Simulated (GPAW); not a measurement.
# Eigenchannels: Rh chain with one N atom in line

The transmission of a Rh chain with one N atom in line is taken apart here into eigenchannels, independent ways through the junction (PBE in GPAW, DZP basis). They are numbered by size at each energy, so that one number can stand for different waves at different energies. At some energies further channels pass something, which are left out here. Both spins are treated alike.

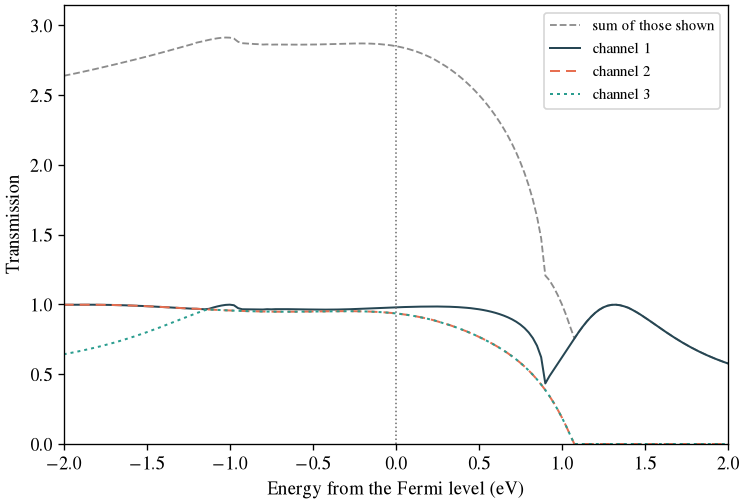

At the Fermi level channel 1, channel 2 and channel 3 pass 0.98, 0.94 and 0.94 of an electron wave for each spin. In this window channel 2 passes more than a tenth only up to 1.02 eV. The leads are straight, evenly spaced chains, which a free chain of such atoms needn't be.

Unless a measurement is named, the values are calculated.

Measured cost: 7.1 min on 1 thread of Arm Neoverse V1, shared host (GPAW, transmission, PBE, LCAO, Rh16N, 17 atoms, k-mesh 1×1×2, basis dzp, transverse mesh 1×1).
